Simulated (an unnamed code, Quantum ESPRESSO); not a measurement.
# 2H-MoSSe, 1 layer: the energy at a withheld member of a series

Method. Quantum ESPRESSO 7.5, PBE, GBRV ultrasoft. Cell and atoms are first relaxed; each strained cell is then held and the atoms relax in it. A periodic run with 15 Å of vacuum in the starting cell and a dipole correction gives the vacuum levels, and bands follow along a path. The bands are repeated with spin-orbit coupling and fully relativistic files. The series steps biaxial strain. Energies count from the lowest.

| biaxial strain | energy (eV) |
| --- | --- |
| -4 % | 0.1482 |
| -3 % | 0.0817 |
| -1 % | 0.0087 |
| 0 % | 0.0000 |
| 1 % | 0.0079 |
| 2 % | 0.0320 |
| 3 % | 0.0713 |
| 4 % | 0.1246 |

**Question.** What is the energy at −2 %?

By hand: The rows at -3 % and -1 % give a slope of (0.0087 − (0.0817))/(−1 − (−3)) = −0.0365, so a straight line gives 0.0452 eV. A parabola through these and the row at -4 % gives 0.0352 eV.

**Check.** 0.0355 eV. The line misses by +0.0097 and the parabola by −0.0003 eV. The parabola does better.

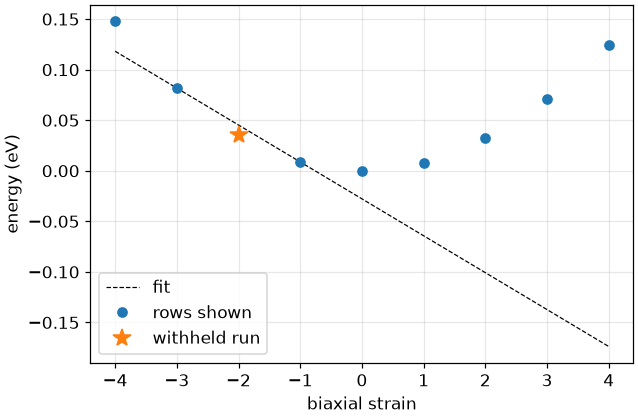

The rows shown, the fit and the withheld run.

Caveats: Semilocal gaps are too small; the 1×1 cell can't ripple over many cells under compression as a free sheet would. These values are without spin-orbit coupling.

Measured cost of this study's runs, whether or not they are used above (MoSeS, 3 atoms), all on 4 MPI ranks of Arm Neoverse V2, shared host:

| program | run | level | k-mesh | cutoff | runs | wall time |
| --- | --- | --- | --- | --- | --- | --- |
| Quantum ESPRESSO's pw.x | relaxation of atoms | PBE | 12×12×1 | 50 Ry | 9 | 16 to 66 s each |
| Quantum ESPRESSO's pw.x | SCF | PBE | 12×12×1 | 40 Ry | 9 | 27 to 33 s each |
| Quantum ESPRESSO's pp.x | post-processing | PBE | – | – | 9 | 0.91 to 0.95 s each |
| Quantum ESPRESSO's pw.x | bands at fixed density | PBE | – | 40 Ry | 9 | 16 to 17 s each |
| Quantum ESPRESSO's pw.x | SCF | PBE, spin-orbit | 6×6×1 | 78 Ry | 9 | 39 to 48 s each |
| Quantum ESPRESSO's pw.x | bands at fixed density | PBE, spin-orbit | – | 78 Ry | 9 | 1.7 to 1.8 min each |

Each time is that of one step. Some steps read the files of earlier runs, which need not all be listed here.
